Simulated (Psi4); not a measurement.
**Energy and gradient calculation of CuCl**

CuCl, multiplicity 3, SMILES [Cl][Cu], computed with SVWN5/cc-pVTZ, UKS (Psi4 1.11).

The run did not end well. The geometry is that of the parent species in another charge or spin state. The geometry comes from this level: PBE0-D4/def2-TZVP.

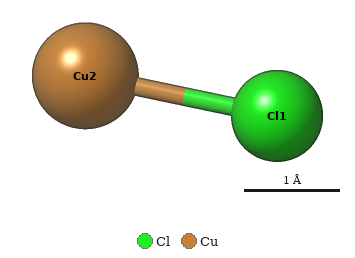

The input geometry (ball-and-stick view, seen at an oblique angle; atoms are numbered from 1 in the order of the input). Sticks mark near contacts. Bond lengths as drawn: Cl–Cu 2.08 Å.

### Input file (job.inp)
```
memory 1600 mb

molecule molecule1 {
  0 3
  Cl     0.898300    -0.345200     0.446400
  Cu    -0.868800     0.285000    -0.442400
  units angstrom
  symmetry c1
}

set {
  basis cc-pVTZ
  reference uks
  puream true
  e_convergence 1e-09
  d_convergence 1e-06
  scf_type pk
  dft_radial_points 99
  dft_spherical_points 590
  maxiter 150
  level_shift 0.3
  level_shift_cutoff 1e-09
}

result, w = gradient("scf", dft_functional={"name": "SVWN5", "x_functionals": {"LDA_X": {}}, "c_functionals": {"LDA_C_VWN": {}}}, return_wfn=True)
print_variables()
```

Run on 1 thread of AMD EPYC (Zen 3), 192 GiB of memory available, shared host.

Launch command:
```bash
psi4 -i job.inp -o job.out -n 1
```

### Log
```
Psi4 1.11 release

gradient() will perform analytic gradient computation.

   => Loading Basis Set <=

    Name: CC-PVTZ
    Role: ORBITAL
    Keyword: BASIS

         ---------------------------------------------------------
                                   SCF
                              UKS Reference
                        1 Threads,   1525 MiB Core
         ---------------------------------------------------------

  ==> Geometry <==

    Molecular point group: c1
    Full point group: C_inf_v

    Geometry (in Angstrom), charge = 0, multiplicity = 3:

       Center              X                  Y                   Z               Mass
    ------------   -----------------  -----------------  -----------------  -----------------
         CL          -0.000000000000     0.000000000000     1.334460353147    34.968852682000
         CU           0.000000000000    -0.000000000000    -0.741535766791    62.929597720000

  Running in c1 symmetry.

  Rotational constants: A = ************  B =      0.17401  C =      0.17401 [cm^-1]
  Rotational constants: A = ************  B =   5216.79298  C =   5216.79298 [MHz]
  Nuclear repulsion =  125.667077291083629

  Charge       = 0
  Multiplicity = 3
  Electrons    = 46
  Nalpha       = 24
  Nbeta        = 22

  ==> Algorithm <==

  SCF Algorithm Type is PK.
  DIIS enabled.
  MOM disabled.
  Fractional occupation disabled.
  Guess Type is SAD.
  Energy threshold   = 1.00e-09
  Density threshold  = 1.00e-06
  Integral threshold = 1.00e-12

  ==> Primary Basis <==

  Basis Set: CC-PVTZ
    Blend: CC-PVTZ
    Number of shells: 32
    Number of basis functions: 102
    Number of Cartesian functions: 123
    Spherical Harmonics?: true
    Max angular momentum: 4

  ==> DFT Potential <==

   => LibXC <=

    Version 7.1.2

   => Composite Functional: SVWN5 <=

    Slater exchange
    Vosko, Wilk & Nusair (VWN5)

    Deriv               =              1
    GGA                 =          FALSE
    Meta                =          FALSE

    Exchange Hybrid     =          FALSE
    MP2 Hybrid          =          FALSE

   => Exchange Functionals <=

    1.0000         XC_LDA_X

   => Correlation Functionals <=

    1.0000     XC_LDA_C_VWN

   => LibXC Density Thresholds  <==

    XC_LDA_C_VWN:  1.00E-15
    XC_LDA_X:  1.00E-15

   => Molecular Quadrature <=

    Radial Scheme          =       TREUTLER
    Pruning Scheme         =           NONE
    Nuclear Scheme         =       TREUTLER

    Blocking Scheme        =         OCTREE
    BS radius alpha        =              1
    Pruning alpha          =              1
    Radial Points          =             99
    Spherical Points       =            590
    Total Points           =         111073
    Total Blocks           =            969
    Max Points             =            256
    Max Functions          =            102
    Weights Tolerance      =       1.00E-15

  ==> Integral Setup <==

  Using in-core PK algorithm.
   Calculation information:
      Number of atoms:                   2
      Number of AO shells:              32
      Number of primitives:            276
      Number of atomic orbitals:       123
      Number of basis functions:       102

      Integral cutoff                 1.00e-12
      Number of threads:                 1

  Performing in-core PK
  Using 27599262 doubles for integral storage.
  We computed 139619 shell quartets total.
  Whereas there are 139656 unique shell quartets.

  ==> DiskJK: Disk-Based J/K Matrices <==

    J tasked:                  Yes
    K tasked:                   No
    wK tasked:                  No
    Memory [MiB]:             1076
    Schwarz Cutoff:          1E-12

  Cached 100.0% of DFT collocation blocks in 0.066 [GiB].

  Minimum eigenvalue in the overlap matrix is 6.3358451010E-04.
  Reciprocal condition number of the overlap matrix is 1.4857237239E-04.
    Using symmetric orthogonalization.

  ==> Pre-Iterations <==

  SCF Guess: Superposition of Atomic Densities via on-the-fly atomic UHF (no occupation information).

   -------------------------
    Irrep   Nso     Nmo
   -------------------------
     A        102     102
   -------------------------
    Total     102     102
   -------------------------

  ==> Iterations <==

                        Total Energy        Delta E     RMS |[F,P]|

   @UKS iter SAD: -2094.42036509269337   -2.09442e+03   0.00000e+00
   @UKS iter   1: -2091.54645189022312    2.87391e+00   5.09554e-02 ADIIS/DIIS/SHIFT
   @UKS iter   2: -2041.51447738153524    5.00320e+01   1.06799e-01 ADIIS/SHIFT
   @UKS iter   3: -2071.30055625596606   -2.97861e+01   8.47646e-02 ADIIS/DIIS/SHIFT
   @UKS iter   4: -2093.02318715028059   -2.17226e+01   3.95554e-02 ADIIS/DIIS/SHIFT
   @UKS iter   5: -2095.48587935451451   -2.46269e+00   1.63802e-02 ADIIS/DIIS/SHIFT
   @UKS iter   6: -2095.82897173310539   -3.43092e-01   1.74278e-02 ADIIS/DIIS/SHIFT
   @UKS iter   7: -2095.99529288888971   -1.66321e-01   1.43779e-02 ADIIS/DIIS/SHIFT
   @UKS iter   8: -2096.17777031668129   -1.82477e-01   1.12661e-02 ADIIS/DIIS/SHIFT
   @UKS iter   9: -2096.27566899544263   -9.78987e-02   9.24970e-03 ADIIS/DIIS/SHIFT
[... 29 lines of further cycles ...]
   @UKS iter  39: -2096.50457902329254   -1.71667e-08   3.37794e-06 DIIS/SHIFT
   @UKS iter  40: -2096.50457903558618   -1.22936e-08   2.83912e-06 DIIS/SHIFT
   @UKS iter  41: -2096.50457904432369   -8.73752e-09   2.37828e-06 DIIS/SHIFT
   @UKS iter  42: -2096.50457905044277   -6.11908e-09   1.99378e-06 DIIS/SHIFT
   @UKS iter  43: -2096.50457905470648   -4.26371e-09   1.67761e-06 DIIS/SHIFT
   @UKS iter  44: -2096.50457905777921   -3.07273e-09   1.40540e-06 DIIS/SHIFT
   @UKS iter  45: -2096.50457905995290   -2.17369e-09   1.17266e-06 DIIS/SHIFT
   @UKS iter  46: -2096.50457906149904   -1.54614e-09   9.71375e-07 DIIS/SHIFT
   @UKS iter  47: -2096.50457906256179   -1.06274e-09   8.07722e-07 DIIS/SHIFT
   @UKS iter  48: -2096.50457906329484   -7.33053e-10   6.73673e-07 DIIS/SHIFT
  Energy and wave function converged.

  ==> Post-Iterations <==

   Electrons on quadrature grid:
      Nalpha   =   23.9999997859 ; deviation = -2.141e-07
      Nbeta    =   21.9999998112 ; deviation = -1.888e-07
      Ntotal   =   45.9999995971 ; deviation = -4.029e-07

   @Spin Contamination Metric:   1.330355796E-03
   @S^2 Expected:                2.000000000E+00
   @S^2 Observed:                2.001330356E+00
   @S   Expected:                1.000000000E+00
   @S   Observed:                1.000000000E+00

    Orbital Energies [Eh]
    ---------------------

    Alpha Occupied:

       1A   -320.916214     2A   -100.377310     3A    -38.296097
       4A    -33.643245     5A    -33.643071     6A    -33.620909
       7A     -9.182411     8A     -7.042713     9A     -7.036095
      10A     -7.032043    11A     -4.201579    12A     -2.764371
      13A     -2.764018    14A     -2.723400    15A     -0.775017
      16A     -0.400419    17A     -0.379910    18A     -0.349754
      19A     -0.323325    20A     -0.322909    21A     -0.319756
      22A     -0.301744    23A     -0.293180    24A     -0.171792

    Alpha Virtual:

      25A      0.253271    26A      0.259595    27A      0.307632
      28A      0.343344    29A      0.419250    30A      0.424693
      31A      0.465535    32A      0.550835    33A      0.602890
      34A      0.607783    35A      0.607883    36A      0.615547
      37A      0.615835    38A      0.626456    39A      0.709129
      40A      0.725388    41A      0.726238    42A      0.815188
      43A      0.856620    44A      0.897378    45A      0.909644
      46A      1.120273    47A      1.123835    48A      1.131892
      49A      1.288045    50A      2.046434    51A      2.053714
      52A      2.061234    53A      2.061714    54A      2.072094
      55A      2.150474    56A      2.166361    57A      2.175871
      58A      2.175895    59A      2.259699    60A      2.259732
      61A      2.264138    62A      2.264333    63A      2.288301
      64A      2.387437    65A      2.407308    66A      2.421932
      67A      2.422929    68A      2.441073    69A      2.984354
      70A      3.689176    71A      3.689691    72A      3.700166
      73A      3.700191    74A      3.759953    75A      3.762772
      76A      3.782857    77A      4.063798    78A      4.300504
      79A      4.326859    80A      4.637644    81A      4.944708
      82A      7.815049    83A      7.815160    84A      7.839094
      85A      7.872960    86A      8.189712    87A     13.562760
      88A     13.566201    89A     13.568817    90A     13.585566
      91A     13.586766    92A     13.610301    93A     13.693266
      94A     13.801676    95A     13.804167    96A     13.820087
      97A     13.820690    98A     13.827781    99A     13.842745
     100A     13.842982   101A     13.843244   102A     13.847065

    Beta Occupied:

       1A   -320.914769     2A   -100.373420     3A    -38.282037
       4A    -33.629793     5A    -33.628703     6A    -33.615745
       7A     -9.177929     8A     -7.034446     9A     -7.031526
      10A     -7.028720    11A     -4.176756    12A     -2.733638
      13A     -2.732906    14A     -2.711592    15A     -0.756120
      16A     -0.385425    17A     -0.343072    18A     -0.336649
      19A     -0.303994    20A     -0.300774    21A     -0.282771
      22A     -0.277425

    Beta Virtual:

      23A      0.015704    24A      0.166106    25A      0.275150
      26A      0.278177    27A      0.319665    28A      0.355037
      29A      0.432265    30A      0.435279    31A      0.487946
      32A      0.565736    33A      0.628667    34A      0.628978
      35A      0.629769    36A      0.631692    37A      0.635802
      38A      0.639242    39A      0.721110    40A      0.748772
      41A      0.749142    42A      0.835803    43A      0.885223
      44A      0.926394    45A      0.929367    46A      1.143861
      47A      1.149915    48A      1.151464    49A      1.308550
      50A      2.068623    51A      2.081281    52A      2.081885
      53A      2.085613    54A      2.089614    55A      2.174300
      56A      2.177941    57A      2.197026    58A      2.197243
      59A      2.282930    60A      2.283195    61A      2.283235
      62A      2.283306    63A      2.303636    64A      2.412199
      65A      2.415883    66A      2.436637    67A      2.452020
      68A      2.456230    69A      3.006081    70A      3.713184
      71A      3.713208    72A      3.715594    73A      3.715883
      74A      3.785527    75A      3.792490    76A      3.799173
      77A      4.089503    78A      4.327419    79A      4.341145
      80A      4.660009    81A      4.958833    82A      7.832930
      83A      7.832949    84A      7.883473    85A      7.891185
      86A      8.210204    87A     13.601794    88A     13.602347
      89A     13.602609    90A     13.603577    91A     13.617247
      92A     13.628018    93A     13.716092    94A     13.835777
      95A     13.839309    96A     13.844626    97A     13.845127
      98A     13.853623    99A     13.853823   100A     13.857021
     101A     13.857276   102A     13.860068

    Final Occupation by Irrep:
              A
    DOCC [    22 ]
    SOCC [     2 ]
    NA   [    24 ]
    NB   [    22 ]

  @UKS Final Energy: -2096.50457906329484

   => Energetics <=

    Nuclear Repulsion Energy =            125.6670772910836291
    One-Electron Energy =               -3169.8184317685863789
    Two-Electron Energy =                1038.6698060223272932
    DFT Exchange-Correlation Energy =     -91.0230306081197256
    Empirical Dispersion Energy =           0.0000000000000000
    VV10 Nonlocal Energy =                  0.0000000000000000
    Total Energy =                      -2096.5045790632948410

  UHF NO Occupations:
  HONO-2 :   22  A 1.9997383
  HONO-1 :   23  A 1.0000000
  HONO-0 :   24  A 1.0000000
  LUNO+0 :   25  A 0.0002617
  LUNO+1 :   26  A 0.0001831
  LUNO+2 :   27  A 0.0000779
  LUNO+3 :   28  A 0.0000681

Computation Completed

Properties will be evaluated at   0.000000,   0.000000,   0.000000 [a0]

Properties computed using the SCF density matrix

 Multipole Moments:

 ------------------------------------------------------------------------------------
     Multipole            Electronic (a.u.)      Nuclear  (a.u.)        Total (a.u.)
 ------------------------------------------------------------------------------------

 L = 1.  Multiply by 2.5417464519 to convert [e a0] to [Debye]
 Dipole X            :          0.0000004           -0.0000000            0.0000004
 Dipole Y            :         -0.0000001            0.0000000           -0.0000001
 Dipole Z            :         -2.1923446            2.2323122            0.0399676
 Magnitude           :                                                    0.0399676

 ------------------------------------------------------------------------------------

	total time  =        200 seconds =       3.33 minutes

         ------------------------------------------------------------
                                   SCF GRAD
         ------------------------------------------------------------

  ==> Geometry <==

    Molecular point group: c1
    Full point group: C_inf_v

    Geometry (in Angstrom), charge = 0, multiplicity = 3:

       Center              X                  Y                   Z               Mass
    ------------   -----------------  -----------------  -----------------  -----------------
         CL          -0.000000000000     0.000000000000     1.334460353147    34.968852682000
         CU           0.000000000000    -0.000000000000    -0.741535766791    62.929597720000

  Nuclear repulsion =  125.667077291083629

  ==> Basis Set <==

  Basis Set: CC-PVTZ
    Blend: CC-PVTZ
    Number of shells: 32
    Number of basis functions: 102
    Number of Cartesian functions: 123
    Spherical Harmonics?: true
    Max angular momentum: 4

  ==> DirectJKGrad: Integral-Direct SCF Gradients <==

    Gradient:                    1
    J tasked:                  Yes
    K tasked:                   No
    wK tasked:                  No
    Integrals threads:           1
    Schwarz Cutoff:          1E-12
```

### Outcome

- outcome: stopped at the time limit
- wall time: 9.5 min
- peak memory: 1.5 GiB

### What went wrong

The run was cut off by its time limit, so the output is incomplete. Further notes kept with the run: occupations held by overlap or a lasting level shift; may not be the lowest state.
